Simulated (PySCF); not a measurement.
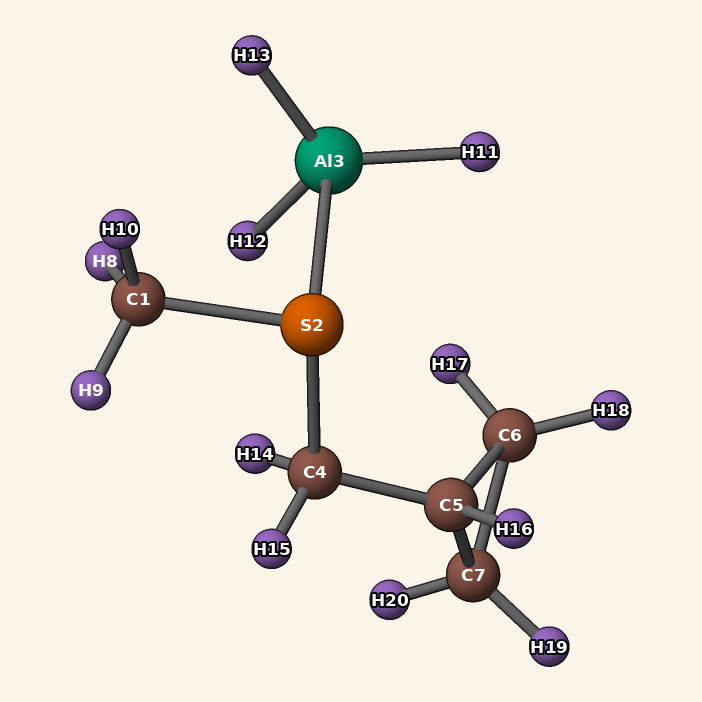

The questions are on isotropic NMR shieldings of the H atoms. The computed structure is the end point of a GFN2-xTB optimisation. No frequency run is at hand to confirm it as a minimum. Level of theory: GIAO PBE0/pcSseg-1 NMR shielding, non-relativistic, gas phase (PySCF 2.14.0).

Question: Which H atom is the most shielded (lowest chemical shift)?

Answer: H20 (31.41 ppm).

Question: Which H atom is the least shielded (highest chemical shift)?

Answer: H11 (27.19 ppm).

Question: How wide is the range of H shifts?

Answer: 4.22 ppm.

List the isotropic NMR shieldings of the H atoms.

| atom | σ (ppm) |
| --- | --- |
| H8 | 28.91 |
| H9 | 29.84 |
| H10 | 29.41 |
| H11 | 27.19 |
| H12 | 27.83 |
| H13 | 27.61 |
| H14 | 29.88 |
| H15 | 28.33 |
| H16 | 30.79 |
| H17 | 30.11 |
| H18 | 30.95 |
| H19 | 31.04 |
| H20 | 31.41 |

The geometry is semi-empirical. Around Al such bond lengths and angles can be off by a tenth of an ångström or more and by several degrees, and values that hang on the shape move with them.

Time and hardware: the PBE0/pcSseg-1 NMR shielding run behind this (20 atoms in its input) took 99 s of wall time on one thread of Intel Xeon at 2.5 GHz, with a peak memory of 0.88 GiB. The host was shared with other jobs, which can slow a run.
